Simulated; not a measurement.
# Nudged elastic band of CH$_{4}$FOSi (charge +1)

The run: nudged elastic band of CH$_{4}$FOSi, charge +1, SMILES O[CH+][SiH2]F. Method and program: RKS PBE0/def2-SVP.

It belongs to a series of runs on one base structure; here: band between the two ends.

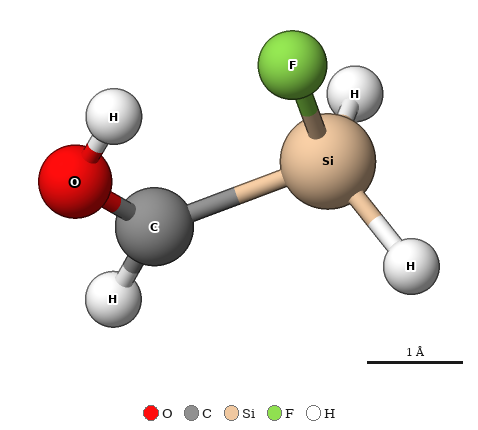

The structure as given in the input (ball-and-stick view, seen at a tilt).

Summary

| quantity | value |
| --- | --- |
| outcome | converged |
| highest image above the start | 0.281 eV |
| highest image above the end | 0.038 eV |
| hardware | 1 thread of Intel Xeon (Emerald Rapids), 192 GiB of memory available, shared host |
| wall time | 3.2 min |
| peak memory | 0.17 GiB |

Remarks

Whether the highest image is a saddle point, and of what order, was not checked.

The input
```yaml
crystal:
  periodic: [false, false, false]
  atoms:
    - { symbol: O, position_ang: [-0.732661, 1.52012, -0.30241] }
    - { symbol: C, position_ang: [0.059177, 0.897858, 0.440763] }
    - { symbol: Si, position_ang: [0.358127, -0.992088, 0.046071] }
    - { symbol: F, position_ang: [-0.662855, -0.958439, -1.223722] }
    - { symbol: H, position_ang: [-1.109016, 0.937181, -1.013775] }
    - { symbol: H, position_ang: [0.488638, 1.528652, 1.239369] }
    - { symbol: H, position_ang: [1.76721, -1.152476, -0.36336] }
    - { symbol: H, position_ang: [-0.168611, -1.780798, 1.177064] }
total_charge: 1
basis:
  gaussian: { orbitals: def2-SVP }
hamiltonian:
  xc: pbe0
neb:
  order_check: false
  images: 9
  f_tol: 0.05
  max_iterations: 54
  final_atoms:
    - { symbol: O, position_ang: [-0.16434732, 1.74898387, 0.58567688] }
    - { symbol: C, position_ang: [-0.39211549, 0.80652383, -0.21117462] }
    - { symbol: Si, position_ang: [0.24168383, -1.05128763, -0.13615866] }
    - { symbol: F, position_ang: [-0.46767779, -1.66550884, -1.43073548] }
    - { symbol: H, position_ang: [0.40534076, 1.54138556, 1.35724018] }
    - { symbol: H, position_ang: [-1.04194532, 1.13460968, -1.0458146] }
    - { symbol: H, position_ang: [1.71255378, -0.94025666, -0.25980257] }
    - { symbol: H, position_ang: [-0.29348346, -1.5744398, 1.14076889] }
  initial_path:
    images:
      - { positions_ang: [[-0.732661, 1.52012, -0.30241], [0.059177, 0.897858, 0.440763], [0.358127, -0.992088, 0.046071], [-0.662855, -0.958439, -1.223722], [-1.109016, 0.937181, -1.013775], [0.488638, 1.528652, 1.239369], [1.76721, -1.152476, -0.36336], [-0.168611, -1.780798, 1.177064]] }
      - { positions_ang: [[-0.78140316, 1.50896941, -0.20130942], [0.07497341, 0.90354701, 0.37706283], [0.36416098, -0.99652625, 0.03559422], [-0.4683791, -0.97285815, -1.30060274], [-1.24107133, 0.92385018, -0.77084088], [0.58406541, 1.55156677, 1.01701653], [1.76424883, -1.17253768, -0.20826536], [-0.29658605, -1.74600128, 1.05134482]] }
      - { positions_ang: [[-0.83014532, 1.49781883, -0.10020884], [0.09076983, 0.90923601, 0.31336267], [0.37019497, -1.0009645, 0.02511744], [-0.27390319, -0.9872773, -1.37748348], [-1.37312667, 0.91051936, -0.52790675], [0.67949282, 1.57448155, 0.79466405], [1.76128766, -1.19259937, -0.05317073], [-0.4245611, -1.71120456, 0.92562564]] }
      - { positions_ang: [[-0.87888747, 1.48666824, 0.00089174], [0.10656624, 0.91492502, 0.2496625], [0.37622895, -1.00540276, 0.01464066], [-0.07942729, -1.00169646, -1.45436422], [-1.505182, 0.89718853, -0.28497263], [0.77492023, 1.59739632, 0.57231158], [1.75832649, -1.21266105, 0.10192391], [-0.55253615, -1.67640784, 0.79990647]] }
      - { positions_ang: [[-0.92762963, 1.47551765, 0.10199232], [0.12236266, 0.92061403, 0.18596234], [0.38226293, -1.00984101, 0.00416388], [0.11504861, -1.01611561, -1.53124496], [-1.63723733, 0.88385771, -0.04203851], [0.87034763, 1.62031109, 0.3499591], [1.75536532, -1.23272274, 0.25701854], [-0.6805112, -1.64161112, 0.67418729]] }
      - { positions_ang: [[-0.97637179, 1.46436706, 0.2030929], [0.13815907, 0.92630303, 0.12226217], [0.38829692, -1.01427926, -0.0063129], [0.30952452, -1.03053476, -1.6081257], [-1.76929267, 0.87052689, 0.20089562], [0.96577504, 1.64322586, 0.12760663], [1.75240415, -1.25278442, 0.41211318], [-0.80848624, -1.60681441, 0.54846811]] }
      - { positions_ang: [[-0.81396689, 1.52129043, 0.2796097], [0.03210416, 0.90234719, 0.05557481], [0.3589743, -1.02168093, -0.03228206], [0.15408406, -1.15752958, -1.57264766], [-1.33436598, 1.00469862, 0.43216453], [0.56423097, 1.54150263, -0.10707762], [1.74443408, -1.19027887, 0.27773003], [-0.70548569, -1.60033948, 0.66692827]] }
      - { positions_ang: [[-0.651562, 1.57821379, 0.35612649], [-0.07395075, 0.87839135, -0.01111255], [0.32965168, -1.02908261, -0.05825121], [-0.0013564, -1.28452439, -1.53716961], [-0.8994393, 1.13887036, 0.66343344], [0.1626869, 1.43977939, -0.34176187], [1.736464, -1.12777332, 0.14334688], [-0.60248513, -1.59386456, 0.78538842]] }
      - { positions_ang: [[-0.48915711, 1.63513715, 0.43264329], [-0.18000566, 0.85443551, -0.07779991], [0.30032906, -1.03648428, -0.08422036], [-0.15679686, -1.41151921, -1.50169157], [-0.46451261, 1.27304209, 0.89470235], [-0.23885717, 1.33805615, -0.57644611], [1.72849393, -1.06526777, 0.00896373], [-0.49948457, -1.58738964, 0.90384858]] }
      - { positions_ang: [[-0.32675221, 1.69206051, 0.50916008], [-0.28606057, 0.83047967, -0.14448727], [0.27100644, -1.04388595, -0.11018951], [-0.31223732, -1.53851403, -1.46621352], [-0.02958593, 1.40721382, 1.12597126], [-0.64040125, 1.23633291, -0.81113036], [1.72052385, -1.00276222, -0.12541942], [-0.39648401, -1.58091472, 1.02230873]] }
      - { positions_ang: [[-0.16434732, 1.74898387, 0.58567688], [-0.39211549, 0.80652383, -0.21117462], [0.24168383, -1.05128763, -0.13615866], [-0.46767779, -1.66550884, -1.43073548], [0.40534076, 1.54138556, 1.35724018], [-1.04194532, 1.13460968, -1.0458146], [1.71255378, -0.94025666, -0.25980257], [-0.29348346, -1.5744398, 1.14076889]] }
```

Launch command:
```bash
dft run input.yaml --threads 1 --pin off --max-ram 2048MiB --backend cpu --events-out ev --progress --plain --runs-dir out
```

Output
```
Engine: dft, x86_64-unknown-linux-gnu
Functional definition: PBE0
  parameter a = 0.25
  parameter kappa = 0.804
  parameter beta = 0.06672455060314922
  exchange = (1 - a)*pbe_x(kappa = kappa, mu = beta*pi^2/3) + a*exact_x
  correlation = pbe_c(beta = beta)
837 factors; integrals over basis functions are off by at most 5.8e-4 eV
mean field evaluation 1: about -13711.4754 eV, gradient 7.0e1 eV
mean field evaluation 2: about -13695.1775 eV, gradient 1.2e2 eV
mean field evaluation 4: about -13719.6018 eV, gradient 5.4e0 eV
mean field evaluation 8: about -13719.6758 eV, gradient 4.0e-1 eV
mean field evaluation 16: about -13719.6762 eV, gradient 7.6e-6 eV
mean field -13719.67617225 eV, -504.1887997997 hartree, gradient 7.6e-6 eV, S^2 0.000000; 0 other end points of the search recorded, 0 dependent functions left out
the calculation of the forces begins
reference -13719.67619410 eV, -504.1888006028 hartree; 20, 20 occupied and 60, 60 virtual orbitals, 837 factors
836 factors; integrals over basis functions are off by at most 6.8e-4 eV
mean field -13719.43412518 eV, -504.1799047339 hartree, gradient 6.6e-6 eV, S^2 0.000000; 0 other end points of the search recorded, 0 dependent functions left out
[... from here on the field's lines of each further geometry are left out, up to the last ...]
NEB iter   1: max|band force component| = 9.350e1 eV/Å  barrier→ = 29.1473 eV  barrier← = 28.9053 eV  Δτ_max = 0.1953 Å  (271 SCF iters)
NEB iter   2: max|band force component| = 5.161e1 eV/Å  barrier→ = 17.4605 eV  barrier← = 17.2184 eV  Δτ_max = 0.1950 Å  (264 SCF iters)
NEB iter   3: max|band force component| = 2.056e1 eV/Å  barrier→ = 8.8210 eV  barrier← = 8.5789 eV  Δτ_max = 0.1950 Å  (279 SCF iters)
NEB iter   4: max|band force component| = 1.021e1 eV/Å  barrier→ = 4.6376 eV  barrier← = 4.3956 eV  Δτ_max = 0.1946 Å  (261 SCF iters)
NEB iter   5: max|band force component| = 4.667e0 eV/Å  barrier→ = 2.1450 eV  barrier← = 1.9030 eV  Δτ_max = 0.1965 Å  (255 SCF iters)
NEB iter   6: max|band force component| = 3.270e0 eV/Å  barrier→ = 0.9214 eV  barrier← = 0.6794 eV  Δτ_max = 0.1999 Å  (256 SCF iters)
NEB iter   7: max|band force component| = 1.598e0 eV/Å  barrier→ = 0.3373 eV  barrier← = 0.0953 eV  Δτ_max = 0.0554 Å  (256 SCF iters)
NEB iter   8: max|band force component| = 9.794e-1 eV/Å  barrier→ = 0.2806 eV  barrier← = 0.0386 eV  Δτ_max = 0.0588 Å  (241 SCF iters)
NEB iter   9: max|band force component| = 2.906e-1 eV/Å  barrier→ = 0.2791 eV  barrier← = 0.0371 eV  CI = image 5  Δτ_max = 0.0493 Å  (234 SCF iters)
NEB iter  10: max|band force component| = 1.411e-1 eV/Å  barrier→ = 0.2804 eV  barrier← = 0.0383 eV  CI = image 5  Δτ_max = 0.0287 Å  (246 SCF iters)
NEB iter  11: max|band force component| = 1.238e-1 eV/Å  barrier→ = 0.2806 eV  barrier← = 0.0386 eV  CI = image 5  Δτ_max = 0.0093 Å  (245 SCF iters)
NEB iter  12: max|band force component| = 5.241e-2 eV/Å  barrier→ = 0.2806 eV  barrier← = 0.0385 eV  CI = image 5  Δτ_max = 0.0051 Å  (219 SCF iters)
the calculation of the forces begins
reference -13719.43550142 eV, -504.1799553096 hartree; 20, 20 occupied and 60, 60 virtual orbitals, 836 factors
837 factors; integrals over basis functions are off by at most 4.2e-4 eV
mean field evaluation 1024: about -13695.2703 eV, gradient 1.2e2 eV
mean field -13719.39561350 eV, -504.1784894559 hartree, gradient 1.2e-5 eV, S^2 0.000000; 1 other end points of the search recorded, 0 dependent functions left out
the calculation of the forces begins
reference -13719.39563476 eV, -504.1784902370 hartree; 20, 20 occupied and 60, 60 virtual orbitals, 837 factors
NEB iter  13: max|band force component| = 2.128e-2 eV/Å  barrier→ = 0.2806 eV  barrier← = 0.0385 eV  CI = image 5  Δτ_max = 0.0000 Å  (435 SCF iters)
```

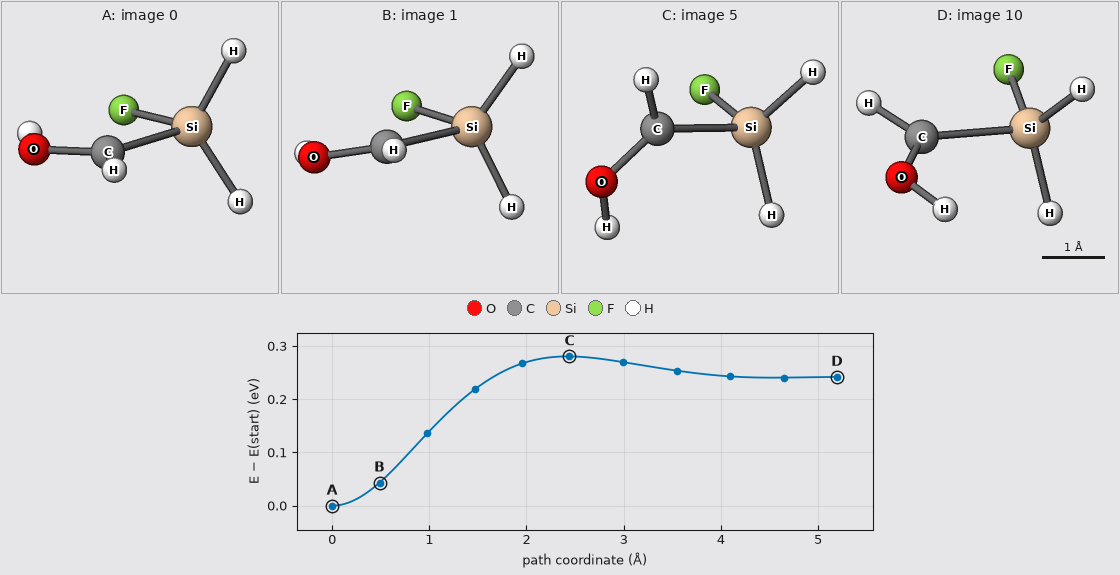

Images of the last band (counted from 0; ball-and-stick, seen at a tilt) above the energy along the path; the line is a cubic interpolation that uses the forces. The highest image is number 5, 0.281 eV above the start and 0.039 eV above the end (the climbing image); the end lies 0.242 eV above the start. The path is 5.20 Å long. The band converged in 13 iterations.

```
Total energy: -13719.39563476 eV, -504.1784902370 hartree
Atom 0 at    -0.991756     1.508334     0.176992 Å, force    -0.005623     0.010308     0.002238 eV/Å
Atom 1 at     0.121333     0.932300     0.162454 Å, force     0.002709    -0.011438    -0.003967 eV/Å
Atom 2 at     0.410534    -1.013404    -0.065679 Å, force    -0.001083     0.002486     0.012176 eV/Å
Atom 3 at     0.242183    -1.091179    -1.660704 Å, force     0.000264     0.002304    -0.011430 eV/Å
Atom 4 at    -1.779266     0.924043     0.110869 Å, force     0.003530    -0.002272     0.000021 eV/Å
Atom 5 at     0.947915     1.664282     0.237307 Å, force    -0.001006     0.000713    -0.001206 eV/Å
Atom 6 at     1.780466    -1.288667     0.399392 Å, force     0.001188    -0.000536     0.001176 eV/Å
Atom 7 at    -0.731400    -1.635699     0.639370 Å, force     0.000020    -0.001565     0.000993 eV/Å
Dipole moment:    -0.191533     0.414838     0.663059 e Å
this run last wrote the band of iteration 13 to [file]
```

The last band as extended XYZ (Å, eV, eV/Å)
```
8
Properties=species:S:1:pos:R:3:forces:R:3 image=0 energy=-13719.67617
O    -0.7327    1.5201   -0.3024   -0.0015  -0.0040  -0.0024
C     0.0592    0.8979    0.4408   -0.0047  -0.0001  -0.0035
Si    0.3581   -0.9921    0.0461    0.0031  -0.0047  -0.0010
F    -0.6629   -0.9584   -1.2237   -0.0016   0.0024  -0.0008
H    -1.1090    0.9372   -1.0138    0.0024   0.0040   0.0037
H     0.4886    1.5287    1.2394    0.0019   0.0026   0.0014
H     1.7672   -1.1525   -0.3634    0.0020   0.0005   0.0000
H    -0.1686   -1.7808    1.1771   -0.0016  -0.0008   0.0026
8
Properties=species:S:1:pos:R:3:forces:R:3 image=1 energy=-13719.63273
O    -0.8275    1.5101   -0.2044    0.0164   0.0024  -0.0319
C     0.0899    0.9011    0.3926   -0.0047  -0.0045   0.0174
Si    0.3863   -0.9933    0.0134   -0.0025   0.0033   0.0129
F    -0.5025   -0.9819   -1.3439   -0.0638   0.0220   0.0349
H    -1.3172    0.9436   -0.8508    0.0639  -0.0153  -0.0643
H     0.6418    1.5521    1.0943   -0.0407  -0.0048   0.0558
H     1.8290   -1.2091   -0.2023   -0.0083   0.0089  -0.0547
H    -0.2998   -1.7227    1.1010    0.0396  -0.0120   0.0299
8
Properties=species:S:1:pos:R:3:forces:R:3 image=2 energy=-13719.54048
O    -0.8940    1.5190   -0.1032    0.0089   0.0167  -0.0349
C     0.1060    0.9046    0.3370    0.0002  -0.0182   0.0201
Si    0.4035   -1.0019   -0.0165    0.0015   0.0064   0.0161
F    -0.3264   -1.0474   -1.4550   -0.0823   0.0177   0.0296
H    -1.5100    0.9742   -0.6453    0.0583  -0.0138  -0.0915
H     0.7700    1.5697    0.9192   -0.0369  -0.0080   0.0799
H     1.8588   -1.2311   -0.0507    0.0029   0.0084  -0.0628
H    -0.4078   -1.6871    1.0145    0.0474  -0.0092   0.0436
8
Properties=species:S:1:pos:R:3:forces:R:3 image=3 energy=-13719.45780
O    -0.9425    1.5232   -0.0039    0.0061   0.0098  -0.0232
C     0.1161    0.9140    0.2799   -0.0070  -0.0125   0.0137
Si    0.4125   -1.0097   -0.0395    0.0059   0.0097   0.0147
F    -0.1409   -1.0900   -1.5481   -0.0600   0.0014   0.0088
H    -1.6566    0.9773   -0.4026    0.0298   0.0005  -0.0696
H     0.8674    1.6011    0.7124   -0.0165  -0.0095   0.0639
H     1.8597   -1.2482    0.0941    0.0081   0.0065  -0.0444
H    -0.5158   -1.6676    0.9076    0.0334  -0.0058   0.0360
8
Properties=species:S:1:pos:R:3:forces:R:3 image=4 energy=-13719.40888
O    -0.9738    1.5169    0.0880   -0.0084   0.0109  -0.0114
C     0.1228    0.9244    0.2219   -0.0041  -0.0073   0.0139
Si    0.4137   -1.0138   -0.0534    0.0084   0.0105   0.0084
F     0.0469   -1.0954   -1.6157   -0.0292  -0.0041  -0.0088
H    -1.7441    0.9526   -0.1446    0.0102  -0.0001  -0.0334
H     0.9282    1.6382    0.4790    0.0036  -0.0031   0.0280
H     1.8329   -1.2702    0.2426    0.0098  -0.0002  -0.0173
H    -0.6266   -1.6527    0.7822    0.0098  -0.0066   0.0206
8
Properties=species:S:1:pos:R:3:forces:R:3 image=5 energy=-13719.39561
O    -0.9918    1.5083    0.1770   -0.0056   0.0103   0.0022
C     0.1213    0.9323    0.1625    0.0027  -0.0114  -0.0040
Si    0.4105   -1.0134   -0.0657   -0.0011   0.0025   0.0122
F     0.2422   -1.0912   -1.6607    0.0003   0.0023  -0.0114
H    -1.7793    0.9240    0.1109    0.0035  -0.0023   0.0000
H     0.9479    1.6643    0.2373   -0.0010   0.0007  -0.0012
H     1.7805   -1.2887    0.3994    0.0012  -0.0005   0.0012
H    -0.7314   -1.6357    0.6394    0.0000  -0.0016   0.0010
8
Properties=species:S:1:pos:R:3:forces:R:3 image=6 energy=-13719.40634
O    -0.9288    1.5319    0.3503   -0.0172   0.0009   0.0124
C     0.1141    0.9371   -0.0091   -0.0043   0.0023  -0.0075
Si    0.3848   -1.0192   -0.0804    0.0019   0.0003  -0.0016
F     0.1361   -1.2366   -1.6504    0.0094   0.0018  -0.0004
H    -1.6639    0.9572    0.6598    0.0224   0.0018   0.0086
H     0.8845    1.6546   -0.3505   -0.0018  -0.0070  -0.0134
H     1.7810   -1.2494    0.3330   -0.0038  -0.0004   0.0113
H    -0.7077   -1.5757    0.7472   -0.0066   0.0002  -0.0094
8
Properties=species:S:1:pos:R:3:forces:R:3 image=7 energy=-13719.42236
O    -0.7805    1.5749    0.5335   -0.0178  -0.0062   0.0193
C     0.0355    0.9202   -0.1568    0.0054   0.0142  -0.0119
Si    0.3470   -1.0254   -0.1148    0.0015  -0.0006   0.0093
F    -0.0148   -1.3889   -1.6321    0.0082  -0.0018  -0.0088
H    -1.3187    1.0509    1.1675    0.0228   0.0120  -0.0012
H     0.5877    1.5779   -0.8557   -0.0104  -0.0149  -0.0040
H     1.7832   -1.1637    0.2011   -0.0068   0.0007   0.0078
H    -0.6393   -1.5459    0.8574   -0.0030  -0.0033  -0.0105
8
Properties=species:S:1:pos:R:3:forces:R:3 image=8 energy=-13719.43322
O    -0.5488    1.6417    0.6433    0.0037   0.0006  -0.0035
C    -0.1172    0.8811   -0.2560   -0.0055   0.0044   0.0091
Si    0.3010   -1.0362   -0.1345    0.0001   0.0060   0.0003
F    -0.2434   -1.5474   -1.5494    0.0029  -0.0016  -0.0042
H    -0.7226    1.2225    1.5140    0.0053  -0.0022   0.0051
H     0.0330    1.4286   -1.2062   -0.0027  -0.0030  -0.0103
H     1.7766   -1.0497   -0.0277   -0.0003   0.0000   0.0048
H    -0.4785   -1.5406    1.0165   -0.0036  -0.0042  -0.0012
8
Properties=species:S:1:pos:R:3:forces:R:3 image=9 energy=-13719.43548
O    -0.3289    1.7033    0.6449    0.0004  -0.0009   0.0033
C    -0.2723    0.8397   -0.2638   -0.0004  -0.0009  -0.0008
Si    0.2639   -1.0455   -0.1379    0.0005   0.0002  -0.0003
F    -0.3955   -1.6384   -1.4685   -0.0006  -0.0001   0.0008
H    -0.0996    1.3981    1.5492   -0.0019   0.0013  -0.0035
H    -0.5584    1.2690   -1.2438    0.0014   0.0009   0.0011
H     1.7421   -0.9752   -0.1888   -0.0003  -0.0005  -0.0006
H    -0.3513   -1.5511    1.1087    0.0008   0.0000   0.0000
8
Properties=species:S:1:pos:R:3:forces:R:3 image=10 energy=-13719.43412
O    -0.1643    1.7490    0.5857   -0.0021   0.0102   0.0016
C    -0.3921    0.8065   -0.2112    0.0040  -0.0142   0.0000
Si    0.2417   -1.0513   -0.1362   -0.0002  -0.0006  -0.0013
F    -0.4677   -1.6655   -1.4307   -0.0003  -0.0005  -0.0001
H     0.4053    1.5414    1.3572   -0.0006  -0.0013  -0.0010
H    -1.0419    1.1346   -1.0458    0.0001   0.0041   0.0013
H     1.7126   -0.9403   -0.2598   -0.0003   0.0011  -0.0005
H    -0.2935   -1.5744    1.1408   -0.0006   0.0012  -0.0001
```
